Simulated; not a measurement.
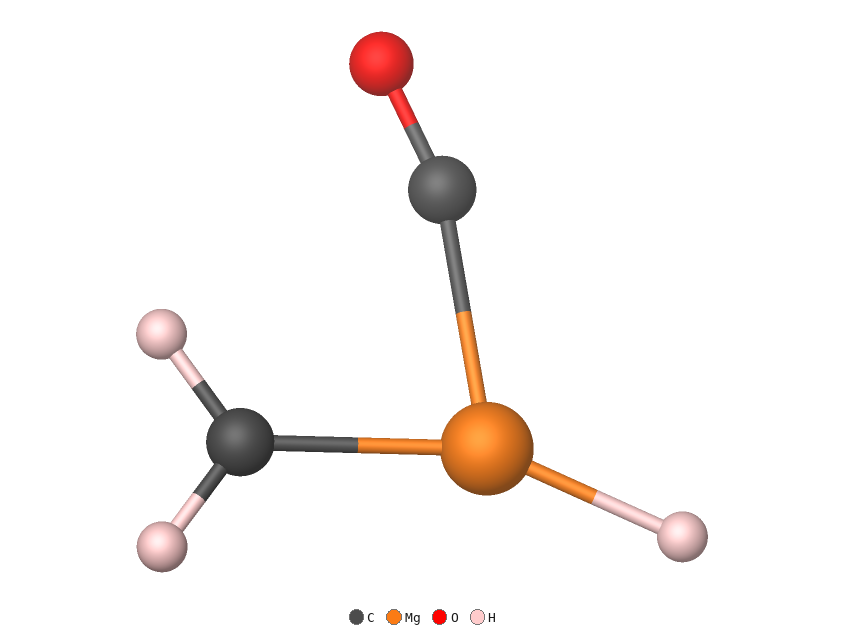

Charge −1, singlet. Computed geometry: PBE-D4/def2-SVPD optimisation. No frequency run is at hand to confirm it as a minimum. Level of theory: RKS PBE-D4/def2-SVPD.

> What is the dispersion correction?

−12.8 kJ/mol.

Time and hardware: the run behind this (7 atoms in its input) took 67 s on 2 threads of Arm Neoverse V2. The host was shared with other jobs. The program was a development build.
